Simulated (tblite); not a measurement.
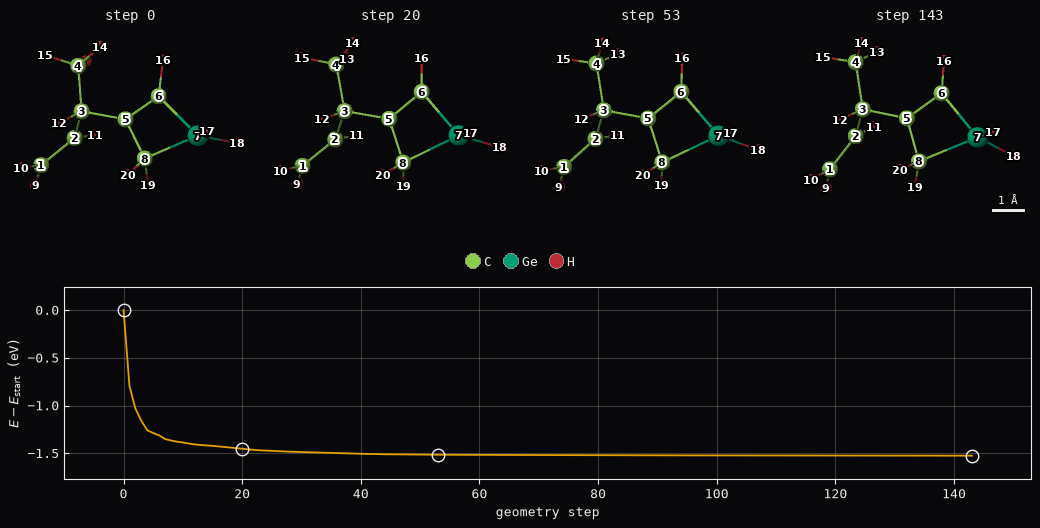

Frames of a relaxation of C₇H₁₂Ge, marked on the history of the run. A ball-and-stick model, seen at a tilt.

Method: GFN2-xTB geometry optimisation, gas phase in tblite 0.8.0. 

> What happens along the run?

H14 moves most after the best rigid fit: 0.70 Å. By element the largest moves are H 0.70 Å, C 0.30 Å, Ge 0.17 Å. Some distances before and after: C6–C8 2.010 → 2.311 Å, Ge7–C8 1.883 → 2.001 Å, C6–H16 1.144 → 1.077 Å, C6–Ge7 1.886 → 1.950 Å. Among the angles between lasting bonds that change: C6–C5–C8 94.0° → 108.2°, C5–C8–Ge7 97.9° → 86.6°, Ge7–C6–H16 128.4° → 139.4°. Among other motions, torsion angles change about C3–C4 by about 35°. After 143 geometry steps the energy has fallen by 1.525 eV. From step 0 to 20: H14 moves most (0.28 Å), energy −1.452 eV. From step 20 to 53: H13 moves most (0.44 Å), energy −0.063 eV. From step 53 to 143: H10 moves most (0.41 Å), energy −0.010 eV.

```json
{"step": "0", "E − E(0), eV": "0.0000"}
{"step": "1", "E − E(0), eV": "-0.7963"}
{"step": "2", "E − E(0), eV": "-1.0323"}
{"step": "3", "E − E(0), eV": "-1.1599"}
{"step": "4", "E − E(0), eV": "-1.2588"}
{"step": "5", "E − E(0), eV": "-1.2881"}
{"step": "6", "E − E(0), eV": "-1.3123"}
{"step": "7", "E − E(0), eV": "-1.3511"}
{"step": "8", "E − E(0), eV": "-1.3660"}
{"step": "9", "E − E(0), eV": "-1.3787"}
{"step": "10", "E − E(0), eV": "-1.3868"}
{"step": "17", "E − E(0), eV": "-1.4341"}
{"step": "24", "E − E(0), eV": "-1.4720"}
{"step": "31", "E − E(0), eV": "-1.4891"}
{"step": "38", "E − E(0), eV": "-1.5027"}
{"step": "45", "E − E(0), eV": "-1.5111"}
{"step": "52", "E − E(0), eV": "-1.5150"}
{"step": "59", "E − E(0), eV": "-1.5171"}
{"step": "66", "E − E(0), eV": "-1.5184"}
{"step": "73", "E − E(0), eV": "-1.5190"}
{"step": "80", "E − E(0), eV": "-1.5198"}
{"step": "87", "E − E(0), eV": "-1.5209"}
{"step": "94", "E − E(0), eV": "-1.5220"}
{"step": "101", "E − E(0), eV": "-1.5224"}
{"step": "108", "E − E(0), eV": "-1.5229"}
{"step": "115", "E − E(0), eV": "-1.5231"}
{"step": "122", "E − E(0), eV": "-1.5237"}
{"step": "129", "E − E(0), eV": "-1.5245"}
{"step": "136", "E − E(0), eV": "-1.5249"}
{"step": "143", "E − E(0), eV": "-1.5251"}
```

The GFN2-xTB geometry optimisation behind this (20 atoms in its input) took 1.9 s on one thread of Arm Neoverse N1, with a peak memory of 0.18 GiB. The host was shared with other jobs.
